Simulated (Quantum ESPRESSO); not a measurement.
## Strain and the band edges of Li3TeI (invented, antiperovskite type)

Aim: how do the band edges of Li3TeI (invented, antiperovskite type) move and split under small strains? The cell was relaxed beforehand at this level; its volume lies 29.9 % under that of the starting entry.

Method: DFT PBE, scalar-relativistic, plane waves, SG15 norm-conserving pseudopotentials, in Quantum ESPRESSO 7.5.

## 1. Set-up

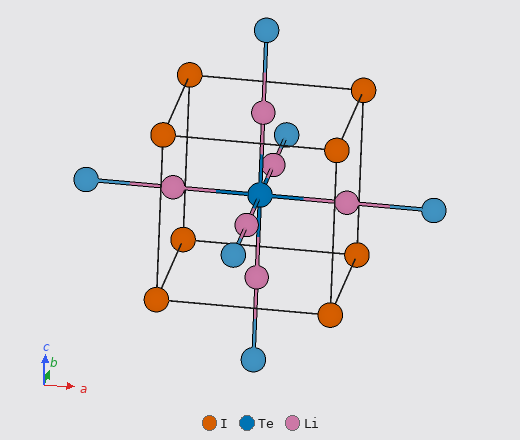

The starting structure, seen slightly off an axis (iodine orange, tellurium blue, lithium pink). Some periodic images of atoms are drawn too.

## 2. Ground state

The self-consistent density of the unstrained cell, on which its band runs build.

scf.in

```
&CONTROL
  calculation = 'scf'
  prefix      = 'x'
  outdir      = './tmp'
  pseudo_dir  = './pseudo'
  tprnfor     = .true.
  tstress     = .true.
/
&SYSTEM
  ibrav       = 0
  nat         = 5
  ntyp        = 3
  ecutwfc     = 80.0
  occupations = 'fixed'
  nbnd        = 23
/
&ELECTRONS
  conv_thr         = 1.0d-12
  mixing_beta      = 0.7
  electron_maxstep = 100
/
ATOMIC_SPECIES
 I     126.9045  I.upf
 Te    127.6000  Te.upf
 Li      6.9400  Li.upf
CELL_PARAMETERS angstrom
     5.276507076    0.000000000    0.000000000
     0.000000000    5.276507076    0.000000000
     0.000000000    0.000000000    5.276507076
ATOMIC_POSITIONS crystal
 I      0.000000000   0.000000000   0.000000000
 Te     0.500000000   0.500000000   0.500000000
 Li     0.500000000   0.500000000   0.000000000
 Li     0.500000000   0.000000000   0.500000000
 Li     0.000000000   0.500000000   0.500000000
K_POINTS automatic
 4 4 4 0 0 0
```

Started as:

```bash
$ OMP_NUM_THREADS=1 mpirun -n 4 pw.x -nk 4 -in scf.in > scf.out
```

Output:

```text
Program PWSCF v.7.5

     This program is part of the open-source Quantum ESPRESSO suite
     for quantum simulation of materials; please cite
         "P. Giannozzi et al., J. Phys.:Condens. Matter 21 395502 (2009);
         "P. Giannozzi et al., J. Phys.:Condens. Matter 29 465901 (2017);
         "P. Giannozzi et al., J. Chem. Phys. 152 154105 (2020);
     in publications or presentations arising from this work. More details at

     Message from routine setup:
[...]
Total force =     0.000000     Total SCF correction =     0.000000

     Computing stress (Cartesian axis) and pressure

          total   stress  (Ry/bohr**3)                   (kbar)     P=        0.02
   0.00000014   0.00000000   0.00000000            0.02        0.00        0.00
   0.00000000   0.00000014   0.00000000            0.00        0.02        0.00
   0.00000000   0.00000000   0.00000014            0.00        0.00        0.02

     Writing all to output data dir ./tmp/x.save/ :
     XML data file, charge density, pseudopotentials, collected wavefunctions

   JOB DONE.
[key lines of the parts left out:]
!    total energy              =    -416.55254257 Ry
convergence has been achieved in  11 iterations
```

Run time: 18 s. Hardware: 4 MPI ranks of Arm Neoverse V1, shared host; peak memory 0.16 GiB; 72 s of CPU time.

A gap read on the k-mesh alone can miss the band edges.

This step gave:

| Item | Value |
| --- | --- |
| free energy | -5667.4861 eV |
| energy per atom | -1133.4972 eV |
| volume per atom | 29.38 Å³ |
| pressure | 0.002 GPa |
| gap on the ground-state mesh | 3.047 eV |

At this level the gap is 3.05 eV on the k-mesh of the self-consistent run, which can miss the band edges.

## 3. Curvature at the band edges

The curvature is taken from levels at small steps around each extremum, in 13 directions and at two step lengths.

bands.in

```
&CONTROL
  verbosity = 'high'
  calculation = 'bands'
  prefix      = 'x'
  outdir      = './tmp'
  pseudo_dir  = './pseudo'
/
&SYSTEM
  nbnd = 32
  ibrav       = 0
  nat         = 5
  ntyp        = 3
  ecutwfc     = 80.0
  occupations = 'fixed'
/
&ELECTRONS
  diago_full_acc = .true.
  diago_thr_init = 1.0d-9
  conv_thr         = 1.0d-12
  mixing_beta      = 0.7
  electron_maxstep = 100
/
ATOMIC_SPECIES
 I     126.9045  I.upf
 Te    127.6000  Te.upf
 Li      6.9400  Li.upf
CELL_PARAMETERS angstrom
     5.276507076    0.000000000    0.000000000
     0.000000000    5.276507076    0.000000000
     0.000000000    0.000000000    5.276507076
ATOMIC_POSITIONS crystal
 I      0.000000000   0.000000000   0.000000000
 Te     0.500000000   0.500000000   0.500000000
 Li     0.500000000   0.500000000   0.000000000
 Li     0.500000000   0.000000000   0.500000000
 Li     0.000000000   0.500000000   0.500000000
K_POINTS crystal
 159
   0.000000000  0.000000000  0.000000000 1
   0.006718257  0.000000000  0.000000000 1
   0.000000000  0.006718257  0.000000000 1
   0.000000000  0.000000000  0.006718257 1
   0.004750525  0.004750525  0.000000000 1
   0.004750525 -0.004750525  0.000000000 1
   0.004750525  0.000000000  0.004750525 1
   0.004750525  0.000000000 -0.004750525 1
      [... 151 more points cut here ...]
```

Started as:

```bash
$ OMP_NUM_THREADS=1 mpirun -n 4 pw.x -nk 4 -in bands.in > bands.out
```

Output:

```text
[banner, memory and clock lines left out]
Program PWSCF v.7.5

     Atomic positions and unit cell read from directory:
     ./tmp/x.save/

     Message from routine setup:
     using ibrav=0 with symmetry is DISCOURAGED, use correct ibrav instead

     G-vector sticks info

     bravais-lattice index     =            0
     lattice parameter (alat)  =       9.9712  a.u.
     unit-cell volume          =     991.3709 (a.u.)^3
     number of atoms/cell      =            5
     number of atomic types    =            3
     number of electrons       =        42.00
[...]
k = 0.0067 0.0000 0.0000 ( 11981 PWs)   bands (ev):

[...]
k = 0.0000 0.0067 0.0000 ( 11981 PWs)   bands (ev):

[...]
k = 0.0000 0.0000 0.0067 ( 11981 PWs)   bands (ev):

[...]
[... levels at further points cut ...]
          k = 0.0388-0.5388-0.5388 ( 11989 PWs)   bands (ev):

[...]
0.7692   1.9775   2.1948   2.8750   2.9060   6.0694   7.4068   7.7441
     7.7717   9.9792  10.0770  10.2584  10.6153  11.8442  11.8521  12.1778

     XML data file, pseudopotentials, collected wavefunctions
```

It took 3.4 min on 4 MPI ranks; peak memory 0.11 GiB; 14 min of CPU time.

Numbers from this step:

```yaml
gap: 3.047 eV
least_direct_gap_at_the_extrema: 3.081 eV
```

Principal masses from central differences at 0.008 and 0.03 1/Å; none where several bands meet, where no mass tensor could be fitted or where the gap at the point is too small for a parabola; 0.04 and 0.08 1/Å away from Γ, extrapolated to zero step, since the plane-wave count jumps with k. Band extrema:

```csv
band,point,k1,k2,k3,valleys in the zone,degeneracy,E - E_VBM (eV),direct gap there (eV),m1 (m_e),m2 (m_e),m3 (m_e),DOS mass of one valley (m_e),conductivity mass (m_e),non-parabolicity (1/eV)
conduction,Γ,0,0,0,1,1,3.047,3.25,0.289,0.289,0.289,0.289,0.289,-
conduction,M,0,0.5,0.5,3,1,3.081,3.081,0.286,0.402,0.402,0.358,0.354,-
valence,M,0,0.5,0.5,3,2,0,3.081,-,-,-,-,-,-
```

The refined gap is 3.047 eV, within a few meV of the value on the ground-state mesh. Spin–orbit coupling is left out, and with these heavy atoms it can move the edges and change the masses.

## 4. Ground state of the strained cell: uniform, +1 %

Uniform scaling of the cell gives the volume potentials and the stiffness against it.

The cell differs from the one that the last finished run ended in (a 5.277 → 5.329 Å, b 5.277 → 5.329 Å, c 5.277 → 5.329 Å).

Changes to scf.in since step 2:

```diff
@@ -17,3 +17,3 @@
 &ELECTRONS
-  conv_thr         = 1.0d-12
+  conv_thr         = 1.0d-10
   mixing_beta      = 0.7
@@ -26,5 +26,5 @@
 CELL_PARAMETERS angstrom
-     5.276507076    0.000000000    0.000000000
-     0.000000000    5.276507076    0.000000000
-     0.000000000    0.000000000    5.276507076
+     5.329272147    0.000000000    0.000000000
+     0.000000000    5.329272147    0.000000000
+     0.000000000    0.000000000    5.329272147
 ATOMIC_POSITIONS crystal
```

Started as:

```bash
$ OMP_NUM_THREADS=1 mpirun -n 4 pw.x -nk 4 -in scf.in > scf.out
```

Output:

```text
[banner, memory and clock lines left out]
Program PWSCF v.7.5

     Message from routine setup:
     using ibrav=0 with symmetry is DISCOURAGED, use correct ibrav instead

     G-vector sticks info

     bravais-lattice index     =            0
     lattice parameter (alat)  =      10.0709  a.u.
     unit-cell volume          =    1021.4105 (a.u.)^3
     number of atoms/cell      =            5
     number of atomic types    =            3
     number of electrons       =        42.00
[...]
atom    5 type  3   force =     0.00000000    0.00000000    0.00000000

     Total force =     0.000000     Total SCF correction =     0.000000

     Computing stress (Cartesian axis) and pressure

          total   stress  (Ry/bohr**3)                   (kbar)     P=       -5.02
  -0.00003416   0.00000000   0.00000000           -5.02        0.00        0.00
   0.00000000  -0.00003416   0.00000000            0.00       -5.02        0.00
   0.00000000   0.00000000  -0.00003416            0.00        0.00       -5.02

     XML data file, charge density, pseudopotentials, collected wavefunctions
[key lines of the parts left out:]
!    total energy              =    -416.55202351 Ry
convergence has been achieved in  10 iterations
```

Run time: 18 s. Hardware: 4 MPI ranks; peak memory 0.17 GiB.

The run ends at a pressure of -0.50 GPa.

## 5. Strained cell: uniform, +1 %

The levels at the band extrema in this cell.

bands.in

```
&CONTROL
  verbosity = 'high'
  calculation = 'bands'
  prefix      = 'x'
  outdir      = './tmp'
  pseudo_dir  = './pseudo'
/
&SYSTEM
  nbnd = 29
  ibrav       = 0
  nat         = 5
  ntyp        = 3
  ecutwfc     = 80.0
  occupations = 'fixed'
/
&ELECTRONS
  diago_full_acc = .true.
  diago_thr_init = 1.0d-9
  conv_thr         = 1.0d-10
  mixing_beta      = 0.7
  electron_maxstep = 100
/
ATOMIC_SPECIES
 I     126.9045  I.upf
 Te    127.6000  Te.upf
 Li      6.9400  Li.upf
CELL_PARAMETERS angstrom
     5.329272147    0.000000000    0.000000000
     0.000000000    5.329272147    0.000000000
     0.000000000    0.000000000    5.329272147
ATOMIC_POSITIONS crystal
 I      0.000000000   0.000000000   0.000000000
 Te     0.500000000   0.500000000   0.500000000
 Li     0.500000000   0.500000000   0.000000000
 Li     0.500000000   0.000000000   0.500000000
 Li     0.000000000   0.500000000   0.500000000
K_POINTS crystal
 7
   0.000000000  0.000000000  0.000000000 1
   0.000000000  0.500000000  0.500000000 1
   0.500000000  0.000000000  0.500000000 1
   0.500000000  0.500000000  0.000000000 1
   0.000000000  0.500000000  0.500000000 1
   0.500000000  0.000000000  0.500000000 1
   0.500000000  0.500000000  0.000000000 1
```

Started as:

```bash
$ OMP_NUM_THREADS=1 mpirun -n 4 pw.x -nk 4 -in bands.in > bands.out
```

Output:

```text
[banner, memory and clock lines left out]
Program PWSCF v.7.5

     Atomic positions and unit cell read from directory:
     ./tmp/x.save/

     Message from routine setup:
     using ibrav=0 with symmetry is DISCOURAGED, use correct ibrav instead

     G-vector sticks info

     bravais-lattice index     =            0
     lattice parameter (alat)  =      10.0709  a.u.
     unit-cell volume          =    1021.4105 (a.u.)^3
     number of atoms/cell      =            5
     number of atomic types    =            3
     number of electrons       =        42.00
[...]
k = 0.5000 0.0000 0.5000 ( 12408 PWs)   bands (ev):

[...]
7.5032   9.8175   9.8175   9.8326  10.3835

          k = 0.5000 0.5000 0.0000 ( 12408 PWs)   bands (ev):

[...]
7.5032   9.8175   9.8175   9.8326  10.3835

     [... levels at further points cut ...]
          k = 0.5000 0.5000 0.0000 ( 12408 PWs)   bands (ev):

[...]
-32.0224 -32.0218 -32.0011 -32.0011 -32.0011  -8.0848  -6.5498   0.5960
     0.5960   1.7837   2.0110   2.6762   2.6762   5.7894   7.0737   7.5032
     7.5032   9.8175   9.8175   9.8326  10.3835

     XML data file, pseudopotentials, collected wavefunctions
```

Run time: 9.5 s. Hardware: 4 MPI ranks; peak memory 0.17 GiB; 38 s of CPU time.

From the highest filled level of the list; bands 1 to 21 are filled. Levels at the listed points:

```csv
k1,k2,k3,band 19 (eV),band 20 (eV),band 21 (eV),band 22 (eV),band 23 (eV),band 24 (eV)
0,0,0,-0.1889,-0.1889,-0.1889,2.984,4.252,4.252
0,0.5,0.5,-0.6652,0,0,3.113,4.397,4.827
0.5,0,0.5,-0.6652,0,0,3.113,4.397,4.827
0.5,0.5,0,-0.6652,0,0,3.113,4.397,4.827
0,0.5,0.5,-0.6652,0,0,3.113,4.397,4.827
0.5,0,0.5,-0.6652,0,0,3.113,4.397,4.827
0.5,0.5,0,-0.6652,0,0,3.113,4.397,4.827
```

## 6. Ground state of the strained cell: uniform, -1 %

The same strain reversed: the difference of the two runs gives the linear term.

The cell differs from the one that the last finished run ended in (a 5.329 → 5.224 Å, b 5.329 → 5.224 Å, c 5.329 → 5.224 Å).

Changes to scf.in since step 4:

```diff
@@ -26,5 +26,5 @@
 CELL_PARAMETERS angstrom
-     5.329272147    0.000000000    0.000000000
-     0.000000000    5.329272147    0.000000000
-     0.000000000    0.000000000    5.329272147
+     5.223742005    0.000000000    0.000000000
+     0.000000000    5.223742005    0.000000000
+     0.000000000    0.000000000    5.223742005
 ATOMIC_POSITIONS crystal
```

Started as:

```bash
$ OMP_NUM_THREADS=1 mpirun -n 4 pw.x -nk 4 -in scf.in > scf.out
```

Output:

```text
[banner, memory and clock lines left out]
Program PWSCF v.7.5

     Message from routine setup:
     using ibrav=0 with symmetry is DISCOURAGED, use correct ibrav instead

     G-vector sticks info

     bravais-lattice index     =            0
     lattice parameter (alat)  =       9.8714  a.u.
     unit-cell volume          =     961.9262 (a.u.)^3
     number of atoms/cell      =            5
     number of atomic types    =            3
     number of electrons       =        42.00
[...]
atom    5 type  3   force =     0.00000000    0.00000000    0.00000000

     Total force =     0.000000     Total SCF correction =     0.000000

     Computing stress (Cartesian axis) and pressure

          total   stress  (Ry/bohr**3)                   (kbar)     P=        5.79
   0.00003934   0.00000000   0.00000000            5.79        0.00        0.00
   0.00000000   0.00003934   0.00000000            0.00        5.79        0.00
   0.00000000   0.00000000   0.00003934            0.00        0.00        5.79

     XML data file, charge density, pseudopotentials, collected wavefunctions
[key lines of the parts left out:]
!    total energy              =    -416.55197064 Ry
convergence has been achieved in  10 iterations
```

Elapsed: 17 s, on 4 MPI ranks; peak memory 0.17 GiB.

The run ends at a pressure of 0.58 GPa.

## 7. Strained cell: uniform, -1 %

Changes to bands.in since step 5:

```diff
@@ -27,5 +27,5 @@
 CELL_PARAMETERS angstrom
-     5.329272147    0.000000000    0.000000000
-     0.000000000    5.329272147    0.000000000
-     0.000000000    0.000000000    5.329272147
+     5.223742005    0.000000000    0.000000000
+     0.000000000    5.223742005    0.000000000
+     0.000000000    0.000000000    5.223742005
 ATOMIC_POSITIONS crystal
```

Started as:

```bash
$ OMP_NUM_THREADS=1 mpirun -n 4 pw.x -nk 4 -in bands.in > bands.out
```

Output:

```text
[banner, memory and clock lines left out]
Program PWSCF v.7.5

     Atomic positions and unit cell read from directory:
     ./tmp/x.save/

     Message from routine setup:
     using ibrav=0 with symmetry is DISCOURAGED, use correct ibrav instead

     G-vector sticks info

     bravais-lattice index     =            0
     lattice parameter (alat)  =       9.8714  a.u.
     unit-cell volume          =     961.9262 (a.u.)^3
     number of atoms/cell      =            5
     number of atomic types    =            3
     number of electrons       =        42.00
[...]
k = 0.5000 0.0000 0.5000 ( 11576 PWs)   bands (ev):

[...]
7.9574  10.4702  10.5106  10.5106  11.1338

          k = 0.5000 0.5000 0.0000 ( 11576 PWs)   bands (ev):

[...]
7.9574  10.4702  10.5106  10.5106  11.1338

     [... levels at further points cut ...]
          k = 0.5000 0.5000 0.0000 ( 11576 PWs)   bands (ev):

[...]
-31.5622 -31.5614 -31.5370 -31.5369 -31.5369  -7.6999  -6.1557   0.8956
     0.8956   2.1974   2.4234   3.1790   3.1790   6.2253   7.6650   7.9574
     7.9574  10.4702  10.5106  10.5106  11.1338

     XML data file, pseudopotentials, collected wavefunctions
```

Elapsed: 8.9 s, on 4 MPI ranks; peak memory 0.17 GiB.

From the highest filled level of the list; bands 1 to 21 are filled. Levels at the listed points:

```csv
k1,k2,k3,band 19 (eV),band 20 (eV),band 21 (eV),band 22 (eV),band 23 (eV),band 24 (eV)
0,0,0,-0.2181,-0.2181,-0.2181,3.114,4.239,4.239
0,0.5,0.5,-0.7556,0,0,3.046,4.486,4.778
0.5,0,0.5,-0.7556,0,0,3.046,4.486,4.778
0.5,0.5,0,-0.7556,0,0,3.046,4.486,4.778
0,0.5,0.5,-0.7556,0,0,3.046,4.486,4.778
0.5,0,0.5,-0.7556,0,0,3.046,4.486,4.778
0.5,0.5,0,-0.7556,0,0,3.046,4.486,4.778
```

## 8. Ground state of the strained cell: along z, +1 %

A stretch along z lowers the symmetry: it can split degenerate edges and shift valleys on the z axis against those on x and y.

The cell differs from the one that the last finished run ended in (a 5.224 → 5.277 Å, b 5.224 → 5.277 Å, c 5.224 → 5.329 Å).

Changes to scf.in since step 6:

```diff
@@ -26,5 +26,5 @@
 CELL_PARAMETERS angstrom
-     5.223742005    0.000000000    0.000000000
-     0.000000000    5.223742005    0.000000000
-     0.000000000    0.000000000    5.223742005
+     5.276507076    0.000000000    0.000000000
+     0.000000000    5.276507076    0.000000000
+     0.000000000    0.000000000    5.329272147
 ATOMIC_POSITIONS crystal
```

Started as:

```bash
$ OMP_NUM_THREADS=1 mpirun -n 4 pw.x -nk 4 -in scf.in > scf.out
```

Output:

```text
[banner, memory and clock lines left out]
Program PWSCF v.7.5

     Message from routine setup:
     using ibrav=0 with symmetry is DISCOURAGED, use correct ibrav instead

     G-vector sticks info

     bravais-lattice index     =            0
     lattice parameter (alat)  =       9.9712  a.u.
     unit-cell volume          =    1001.2846 (a.u.)^3
     number of atoms/cell      =            5
     number of atomic types    =            3
     number of electrons       =        42.00
[...]
atom    5 type  3   force =     0.00000000    0.00000000    0.00000000

     Total force =     0.000000     Total SCF correction =     0.000000

     Computing stress (Cartesian axis) and pressure

          total   stress  (Ry/bohr**3)                   (kbar)     P=       -1.70
  -0.00000454   0.00000000   0.00000000           -0.67        0.00        0.00
   0.00000000  -0.00000454   0.00000000            0.00       -0.67        0.00
   0.00000000   0.00000000  -0.00002569            0.00        0.00       -3.78

     XML data file, charge density, pseudopotentials, collected wavefunctions
[key lines of the parts left out:]
!    total energy              =    -416.55241558 Ry
convergence has been achieved in  10 iterations
```

Wall time 28 s (4 MPI ranks); peak memory 0.17 GiB.

The run ends at a pressure of -0.17 GPa.

## 9. Strained cell: along z, +1 %

Changes to bands.in since step 7:

```diff
@@ -27,5 +27,5 @@
 CELL_PARAMETERS angstrom
-     5.223742005    0.000000000    0.000000000
-     0.000000000    5.223742005    0.000000000
-     0.000000000    0.000000000    5.223742005
+     5.276507076    0.000000000    0.000000000
+     0.000000000    5.276507076    0.000000000
+     0.000000000    0.000000000    5.329272147
 ATOMIC_POSITIONS crystal
```

Started as:

```bash
$ OMP_NUM_THREADS=1 mpirun -n 4 pw.x -nk 4 -in bands.in > bands.out
```

Output:

```text
[banner, memory and clock lines left out]
Program PWSCF v.7.5

     Atomic positions and unit cell read from directory:
     ./tmp/x.save/

     Message from routine setup:
     using ibrav=0 with symmetry is DISCOURAGED, use correct ibrav instead

     G-vector sticks info

     bravais-lattice index     =            0
     lattice parameter (alat)  =       9.9712  a.u.
     unit-cell volume          =    1001.2846 (a.u.)^3
     number of atoms/cell      =            5
     number of atomic types    =            3
     number of electrons       =        42.00
[...]
k = 0.5000 0.0000 0.4950 ( 12140 PWs)   bands (ev):

[...]
7.6723  10.0027  10.0170  10.0749  10.6083

          k = 0.5000 0.5000 0.0000 ( 12112 PWs)   bands (ev):

[...]
7.6173  10.0553  10.0553  10.0759  10.6805

     [... levels at further points cut ...]
          k = 0.5000 0.5000 0.0000 ( 12112 PWs)   bands (ev):

[...]
-31.8740 -31.8716 -31.8508 -31.8503 -31.8503  -7.9584  -6.4231   0.6986
     0.6986   1.9285   2.1351   2.8247   2.8247   5.9062   7.2337   7.6173
     7.6173  10.0553  10.0553  10.0759  10.6805

     XML data file, pseudopotentials, collected wavefunctions
```

Run time: 9.6 s. Hardware: 4 MPI ranks; peak memory 0.17 GiB; 38 s of CPU time.

From the highest filled level of the list; bands 1 to 21 are filled. Levels at the listed points:

```csv
k1,k2,k3,band 19 (eV),band 20 (eV),band 21 (eV),band 22 (eV),band 23 (eV),band 24 (eV)
0,0,0,-0.213,-0.213,-0.1976,3.016,4.207,4.273
0,0.5,0.5,-0.6988,-0.0058,0,3.095,4.434,4.817
0.5,0,0.5,-0.6988,-0.0058,0,3.095,4.434,4.817
0.5,0.5,0,-0.7132,-0.0236,-0.0236,3.058,4.386,4.769
0,0.5,0.5,-0.6988,-0.0058,0,3.095,4.434,4.817
0.5,0,0.5,-0.6988,-0.0058,0,3.095,4.434,4.817
0.5,0.5,0,-0.7132,-0.0236,-0.0236,3.058,4.386,4.769
```

(Continued in part 2 of 2.)

[Launcher and loader lines and one remark on files are left out of these logs.]

[Logs are printed without paths, hosts, clocks, repeated set-up lines and the standing remarks that a program may print on its own settings, such as how far it seeks lower states.]

[Hosts, paths, dates, database ids (printed as entryN), source tags and the programs' standing remarks are cut or masked in the printed files.]
